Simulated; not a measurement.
# Scatterers in a linear C chain, part 2 of 5

Wanted: T(E), conductance and thermopower of the chain with each of a few defects.

DFT PBEsol, plane waves, PAW; relaxation of a chain's period (the session's first sound run).

So far. Step 2 (Relaxing the period): The cell's length comes to 1.281 Å with no moment.

## 3. The wire at its relaxed period

This step: DFT PBEsol, plane waves, PAW; channels and complex bands of a perfect chain.

At the relaxed period the Bloch states of the perfect chain are found at each energy: those that move forward count the open channels, and those that decay describe how a disturbance dies away inside the wire itself. An energy step of 0.035 eV is under the 0.039 eV that the program asks for its thermal average at 300 K.

Contents of input.yaml:

```yaml
crystal:
  lattice:
    - [7.5, 0.0, 0.0]
    - [0.0, 7.5, 0.0]
    - [0.0, 0.0, 1.2811296265]
  atoms:
    - { symbol: C, position: [0.5, 0.5, 0.0] }
kpoints:
  mp_grid: { grid: [1, 1, 63] }
scf:
  occupations: { method: fermi_dirac, width: 0.05 }
hamiltonian:
  xc: pbesol
output:
  transmission:
    e_range: [-2, 2]
    de: 0.035
    kmesh: [1, 1]
    reduced_basis: true
    leads: [[0, 0]]
```

Launch:

```
$ dft run input.yaml --threads 4 --pin off --max-ram 8192MiB --backend cpu --events-out ev --progress --plain --runs-dir out
```

Numbers of over 12 decimals in the logs are rounded to 6 here.

The log of the run:

```text
[...]
Crystal: 1 atoms, lattice volume = 72.064 Å³
Basis set: ecut = 420 eV, 1389 PW (Γ)
Bands: 6, of which v1, the nominal top of the filled ones, is band 2 counted from 1 (1 counted from 0)
Symmetry: 16 space group operations
[...]
k-points: 32 of 63
[...]
SCF iter   1: F=—  HF=-245.585114 eV  |F-HF|=—  |Δ(HF+E_count)|=         —  Δρ=3.01e-3  dr2=2.47e-3  ethr=1.77e-3  ⟨swp⟩=5.6  Hψ=1647  notcnv=0
[...]
SCF iter   6: F=-245.587383 eV  HF=-245.587383 eV  |F-HF|=1.17e-11  |Δ(HF+E_count)|=   1.85e-9  Δρ=1.64e-7  dr2=1.85e-11  ethr=4.57e-12  ⟨swp⟩=2.8  Hψ=776  notcnv=0
SCF 1 converged in 6 iterations: F = -245.587383 eV  dr2 = 1.85e-11
[...]
transmission: 2 of 12 steps passed
transmission: 4 of 12 steps passed
[...]
transmission: 12 of 12 steps passed
SCF converged after 6 iterations
Free energy (F): -245.587383 eV
[...]
Internal energy: -245.583812 eV  (E = F + TS)
E sigma→0 (E₀):  -245.585598 eV
Entropy (-TS):   -0.003571 eV (-3.571 meV/atom)
Fermi energy:    -3.723889 eV
[...]
--- Band table (eV; the first three rows and the last of 32) ---
[...]
--- Transmission ---
  basis      : 497 plane waves across, 2 finite elements along
  points     : 1, standing for a mesh of 1 x 1
  filling    : by the input's occupations and mesh, since the crystals that have channels conduct as metals do. If one of these is a semiconductor, that mesh has misplaced its level
  energies   : 115 from -2.000000 to 1.990000 eV about the Fermi level, 0.035000 eV apart; the leads are filled to 0.000000 eV, and channels, transmission and decay are at -0.005000 eV
  crystal 0  : C1, at the sites [0, 0], period 1.2811 Å: whole cells are its period
    offset         : up to 0.0000 Å between an atom of the period and one for which it stands
    filled         : 112.8 meV over the level at which it is neutral
    channels       : 2.000000e0 a spin
    conductance    : 2.7549e14 S/m² at 300 K; may be off by some 0.0 % by where its bands' edges are placed, 0.0 % from the distance to neutral
```

Elapsed: 3.4 s, on 4 threads of Intel Xeon Platinum 8259CL at 2.50GHz (Skylake/Cascade Lake), shared host; peak memory 0.41 GiB.

In the SCF lines HF is the Harris–Foulkes energy and dr2 the Hartree energy of the density residual, in eV; the loop may stop once dr2 is under the threshold and the program's other checks hold. Hψ counts applications of the Hamiltonian.

Numbers from this step:

```yaml
energy_at_zero_smearing: -245.5856 eV
channels_at_the_energy_nearest_the_fermi_level_one_spin: 2
conductance_of_the_lead_as_this_run_defines_it: 2.000 G₀
band_gap: 0 eV
```

The open channels of the lead, one spin stays at 2 for energy from -2 to 1.99 eV.

The slowest values at each energy, most degenerate partners merged, listed up to 1.5 1/Å. Table of Im kz of the slowest decaying states by energy, zero at the Fermi level:

```csv
energy (eV),decay 1 (Å⁻¹),decay 2 (Å⁻¹),decay 3 (Å⁻¹),decay 4 (Å⁻¹)
-2.000,0.877,1.28,1.48,-
-1.510,0.881,1.23,1.43,1.48
-0.985,0.882,1.17,1.38,1.43
-0.495,0.880,1.11,1.34,1.39
-0.005,0.876,1.05,1.29,1.34
0.485,0.869,0.987,1.24,1.29
1.010,0.859,0.912,1.18,1.24
1.500,0.836,0.848,1.12,1.18
```

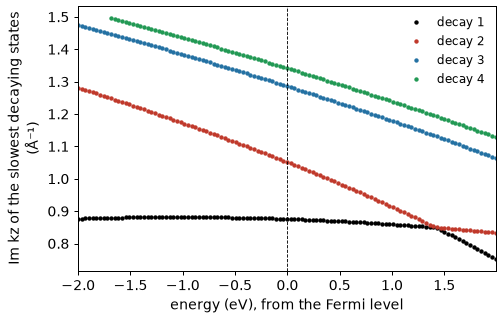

Im kz of the slowest decaying states against energy.

By hand: the program gives 2.7549 × 10^14 S/m² over the cell's cross-section of 56.25 Å² = 5.625 × 10^-19 m², so one cell conducts 1.550 × 10^-4 S. Divided by G0 = 2e²/h = 7.748 × 10^-5 S this is 2.00 G0, a resistance of 6.45 kΩ.

At the computed energy nearest the Fermi level there are 2 channels a spin, and the thermal average gives 2.00 G₀.

## 4. Relaxing the junction, 17 atoms, defect Cl placed at the side, top site

This step: DFT PBEsol, plane waves, PAW; relaxation of a junction in a chain, ends held.

System of this step: linear C chain, Cl placed at the side, top site. The cell holds 17 atoms: 16 C and 1 Cl. Its edges and angles: a = 7.500 Å, b = 7.500 Å, c = 20.498 Å, α = 90.0°, β = 90.0°, γ = 90.0°. Regions: held atoms, 7 atoms (7 C); free atoms, 10 atoms (9 C and 1 Cl). Vacuum lies along a and b. The structure's axis is c.

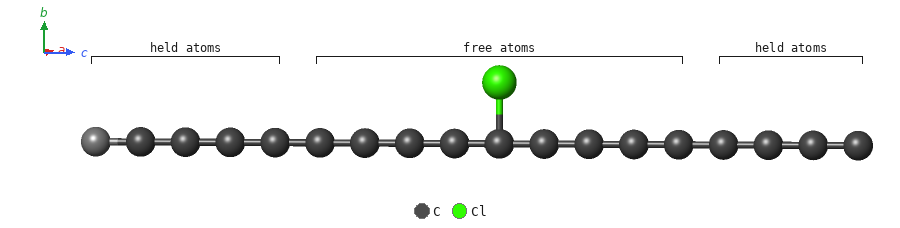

The cell of this step (carbon dark grey, chlorine green). Some periodic images of atoms are drawn too.

10 atoms at the defect are free to relax, while 7 stay where the perfect chain has them, so that the ends still repeat as a lead.

Contents of input.yaml:

```yaml
crystal:
  lattice:
    - [7.5, 0.0, 0.0]
    - [0.0, 7.5, 0.0]
    - [0.0, 0.0, 20.4980740246]
  atoms:
    - { symbol: C, position: [0.5, 0.5, 0.0] }
    - { symbol: C, position: [0.5, 0.5, 0.0625] }
    - { symbol: C, position: [0.5, 0.5, 0.125] }
    - { symbol: C, position: [0.5, 0.5, 0.1875] }
    - { symbol: C, position: [0.5, 0.5, 0.25] }
    - { symbol: C, position: [0.5, 0.5, 0.3125] }
    - { symbol: C, position: [0.5, 0.5, 0.375] }
    - { symbol: C, position: [0.5, 0.5, 0.4375] }
    - { symbol: C, position: [0.5, 0.5, 0.5] }
    - { symbol: C, position: [0.5, 0.5, 0.5625] }
    - { symbol: C, position: [0.5, 0.5, 0.625] }
    - { symbol: C, position: [0.5, 0.5, 0.6875] }
    - { symbol: C, position: [0.5, 0.5, 0.75] }
    - { symbol: C, position: [0.5, 0.5, 0.8125] }
    - { symbol: C, position: [0.5, 0.5, 0.875] }
    - { symbol: C, position: [0.5, 0.5, 0.9375] }
    - { symbol: Cl, position: [0.5, 0.730213333, 0.5] }
kpoints:
  mp_grid: { grid: [1, 1, 3] }
scf:
  occupations: { method: fermi_dirac, width: 0.05 }
hamiltonian:
  xc: pbesol
relax:
  constraints: [{ sites: [0, 1, 2, 3, 13, 14, 15] }]
  f_tol: 0.03
  max_steps: 40
```

The log of the run:

```text
[...]
Crystal: 17 atoms, lattice volume = 1153.017 Å³
Basis set: ecut = 420 eV, 22581 PW (Γ), exchange–correlation on 108×108×288 points (8 copies of the dense FFT grid, shifted against one another)
Bands: 53, of which v1, the nominal top of the filled ones, is band 36 counted from 1 (35 counted from 0)
Symmetry: 4 space group operations
[...]
k-points: 2 of 3
[...]
SCF iter   1: F=—  HF=-4987.760777 eV  |F-HF|=—  |Δ(HF+E_count)|=         —  Δρ=5.05e-3  dr2=9.17e-1  ethr=1.77e-3  ⟨swp⟩=13.5  Hψ=704  notcnv=0  defer=7
[...]
SCF iter   8: F=-4987.684339 eV  HF=-4987.684345 eV  |F-HF|=6.58e-6  |Δ(HF+E_count)|=   1.94e-5  Δρ=3.00e-5  dr2=1.64e-5  ethr=3.17e-8  ⟨swp⟩=5.0  Hψ=344  notcnv=0
SCF 1 converged in 8 iterations: F = -4987.684339 eV  dr2 = 1.64e-5
[...]
relax step   1: F+E_penalty+E_count = -4987.68433882 eV  Δ(F+E_penalty+E_count) = +0.000e0 eV  max|allowed force component| = 5.968e0 eV/Å  Δτ_max = 0.0000 Å  (8 SCF iters, dr2 threshold 2.25e-5 eV, accepted)
[...]
SCF iter   8: F=-4988.598723 eV  HF=-4988.598723 eV  |F-HF|=3.18e-7  |Δ(HF+E_count)|=   8.82e-6  Δρ=1.15e-5  dr2=1.73e-6  ethr=2.12e-8  ⟨swp⟩=4.0  Hψ=263  notcnv=0
SCF 2 converged in 8 iterations: F = -4988.598723 eV  dr2 = 1.73e-6
[...]
relax step   2: F+E_penalty+E_count = -4988.59872262 eV  Δ(F+E_penalty+E_count) = -9.144e-1 eV  max|allowed force component| = 3.537e0 eV/Å  Δτ_max = 0.1938 Å  (8 SCF iters, dr2 threshold 1.00e-4 eV, accepted)
[...]
SCF iter   8: F=-4989.349729 eV  HF=-4989.349766 eV  |F-HF|=3.72e-5  |Δ(HF+E_count)|=   2.70e-6  Δρ=3.60e-5  dr2=4.73e-5  ethr=1.41e-7  ⟨swp⟩=3.0  Hψ=351  notcnv=0
SCF 3 converged in 8 iterations: F = -4989.349729 eV  dr2 = 4.73e-5
[...]
relax step   3: F+E_penalty+E_count = -4989.34972914 eV  Δ(F+E_penalty+E_count) = -7.510e-1 eV  max|allowed force component| = 2.257e0 eV/Å  Δτ_max = 0.1945 Å  (8 SCF iters, dr2 threshold 1.00e-4 eV, accepted)
[...]
relax step   4: F+E_penalty+E_count = -4989.76677672 eV  Δ(F+E_penalty+E_count) = -4.170e-1 eV  max|allowed force component| = 1.815e0 eV/Å  Δτ_max = 0.1949 Å  (7 SCF iters, dr2 threshold 1.00e-4 eV, accepted)
[...]
relax step   5: F+E_penalty+E_count = -4989.93653579 eV  Δ(F+E_penalty+E_count) = -1.698e-1 eV  max|allowed force component| = 1.101e0 eV/Å  Δτ_max = 0.1920 Å  (7 SCF iters, dr2 threshold 1.00e-4 eV, accepted)
[...]
relax step   6: F+E_penalty+E_count = -4990.02071357 eV  Δ(F+E_penalty+E_count) = -8.418e-2 eV  max|allowed force component| = 6.122e-1 eV/Å  Δτ_max = 0.2000 Å  (7 SCF iters, dr2 threshold 1.00e-4 eV, accepted)
[...]
relax step   7: F+E_penalty+E_count = -4990.04062733 eV  Δ(F+E_penalty+E_count) = -1.991e-2 eV  max|allowed force component| = 3.226e-1 eV/Å  Δτ_max = 0.1041 Å  (6 SCF iters, dr2 threshold 1.00e-4 eV, accepted)
[...]
relax step   8: F+E_penalty+E_count = -4990.04289951 eV  Δ(F+E_penalty+E_count) = -2.272e-3 eV  max|allowed force component| = 4.406e-2 eV/Å  Δτ_max = 0.0289 Å  (6 SCF iters, dr2 threshold 2.89e-5 eV, accepted)
SCF iter   1: F=—  HF=-4990.043882 eV  |F-HF|=—  |Δ(HF+E_count)|=         —  Δρ=4.49e-4  dr2=1.37e-3  ethr=2.22e-5  ⟨swp⟩=2.0  Hψ=227  notcnv=0  defer=17
[...]
SCF iter   7: F=-4990.043020 eV  HF=-4990.043020 eV  |F-HF|=1.10e-8  |Δ(HF+E_count)|=   1.10e-7  Δρ=1.92e-6  dr2=6.36e-8  ethr=1.41e-10  ⟨swp⟩=4.0  Hψ=323  notcnv=0
SCF 9 converged in 7 iterations: F = -4990.043020 eV  dr2 = 6.36e-8
relax step   9: F+E_penalty+E_count = -4990.04301963 eV  Δ(F+E_penalty+E_count) = -1.201e-4 eV  max|allowed force component| = 1.400e-2 eV/Å  Δτ_max = 0.0067 Å  (7 SCF iters, accepted)
SCF converged after 7 iterations
Free energy (F): -4990.043020 eV
[...]
Internal energy: -4989.949983 eV  (E = F + TS)
E sigma→0 (E₀):  -4989.996501 eV
Entropy (-TS):   -0.093037 eV (-5.473 meV/atom)
Fermi energy:    -3.699165 eV
[...]
--- Forces (eV/Å), atoms counted from 1 ---
  atom   1  C      0.00000000     0.00142997     0.00000000
  atom   2  C      0.00000000    -0.00512152    -0.34657110
  atom   3  C      0.00000000    -0.01733568     0.78149149
  atom   4  C      0.00000000     0.01162343     0.36897491
  atom   5  C      0.00000000     0.01399520     0.00674369
  atom   6  C      0.00000000    -0.00323871    -0.01223805
  atom   7  C      0.00000000    -0.00305230    -0.01078441
  atom   8  C      0.00000000    -0.00159839    -0.00495002
  atom   9  C      0.00000000     0.00491547     0.00000000
  atom  10  C      0.00000000    -0.00159839     0.00495002
  atom  11  C      0.00000000    -0.00305230     0.01078441
  atom  12  C      0.00000000    -0.00323871     0.01223805
  atom  13  C      0.00000000     0.01399520    -0.00674369
  atom  14  C      0.00000000     0.01162343    -0.36897491
  atom  15  C      0.00000000    -0.01733568    -0.78149149
  atom  16  C      0.00000000    -0.00512152     0.34657110
  atom  17  Cl     0.00000000     0.00287825     0.00000000
  max |Σ_I F_I| component: 2.32e-4 eV/Å
--- Relaxed structure (9 steps of the walk, 9 accepted, 0 SCFs on fresh bases) ---
  F+E_penalty+E_count = -4990.04301963 eV   max|allowed force component| = 1.400e-2 eV/Å
  atoms:
    - { symbol: C, position: [0.5, 0.5, 0.0] }
    - { symbol: C, position: [0.5, 0.5, 0.062500] }
    - { symbol: C, position: [0.5, 0.5, 0.125000] }
    - { symbol: C, position: [0.5, 0.5, 0.187500] }
    - { symbol: C, position: [0.5, 0.503041, 0.251142] }
    - { symbol: C, position: [0.5, 0.509467, 0.313447] }
    - { symbol: C, position: [0.5, 0.526900, 0.377296] }
    - { symbol: C, position: [0.5, 0.549508, 0.438498] }
    - { symbol: C, position: [0.5, 0.621063, 0.500000] }
    - { symbol: C, position: [0.5, 0.549508, 0.561502] }
    - { symbol: C, position: [0.5, 0.526900, 0.622704] }
    - { symbol: C, position: [0.5, 0.509467, 0.686553] }
    - { symbol: C, position: [0.5, 0.503041, 0.748858] }
    - { symbol: C, position: [0.5, 0.5, 0.812500] }
    - { symbol: C, position: [0.5, 0.5, 0.875] }
    - { symbol: C, position: [0.5, 0.5, 0.937500] }
    - { symbol: Cl, position: [0.5, 0.858896, 0.500000] }
```

Wall time 24 s (4 threads); peak memory 1.1 GiB.

This run has no spin polarisation although its electron count is odd.

Relaxation path:

```
step  energy less that of the first step (eV)  largest force component (eV/Å)
   1                                   0.0000                          5.9682
   2                                  -0.9144                          3.5371
   3                                  -1.6654                          2.2573
   4                                  -2.0824                          1.8145
   5                                  -2.2522                          1.1011
   6                                  -2.3364                          0.6122
   7                                  -2.3563                          0.3226
   8                                  -2.3586                          0.0441
   9                                  -2.3587                          0.0140
```

The run keeps the 4 symmetry operations that it works with, so distortions that break them were not tested.

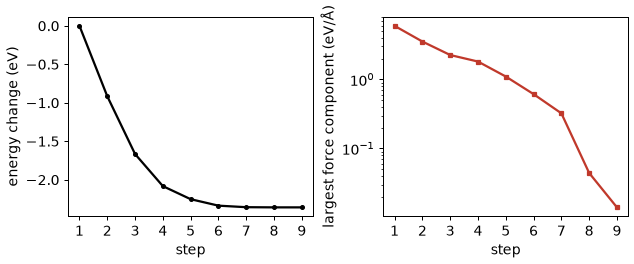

Energy and largest force along the relaxation.

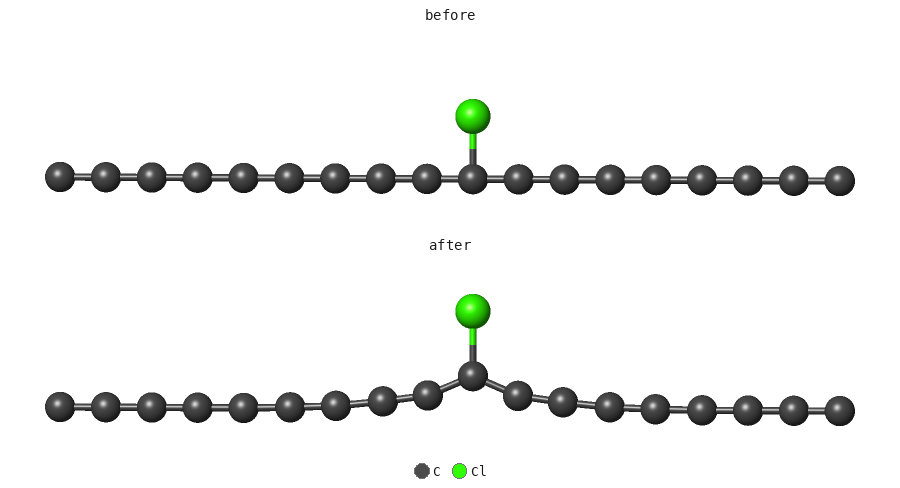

Before and after, at one scale.

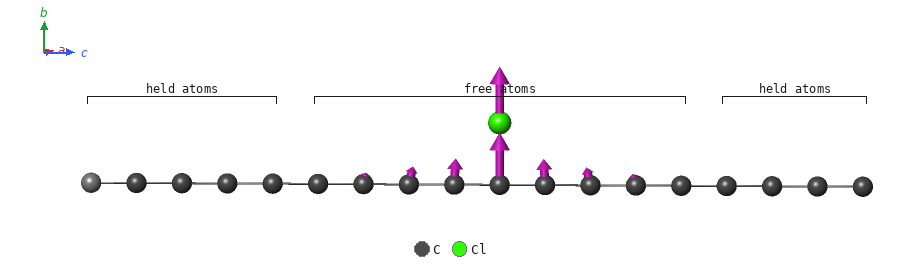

Displacements in the relaxation, exaggerated; the longest in the cell stands for 0.97 Å. Some periodic images of atoms are drawn too.

The atoms that moved most (Å):

```csv
atom,dx,dy,dz,length
Cl17,0.000,0.965,0.000,0.965
C9,0.000,0.908,0.000,0.908
C10,0.000,0.371,-0.020,0.372
C8,0.000,0.371,0.020,0.372
C11,0.000,0.202,-0.047,0.207
C7,0.000,0.202,0.047,0.207
C12,0.000,0.071,-0.019,0.074
C6,0.000,0.071,0.019,0.074
```

This step gave:

- energy at zero smearing: -4989.9965 eV

The largest force component on a free atom ends at 0.014 eV/Å, under the limit of 0.03. Cl ends nearest to C at 1.78 Å. 1 atom of the wire itself, hydrogen apart, moved by over 0.45 Å, up to 0.91 Å.

[end of part 2 of 5]

[Logs are printed without paths, hosts, clocks, repeated set-up lines and the standing remarks that a program may print on its own settings, such as how far it seeks lower states.]

[Hosts, paths, dates, database ids (printed as entryN), source tags and the programs' standing remarks are cut or masked in the printed files.]
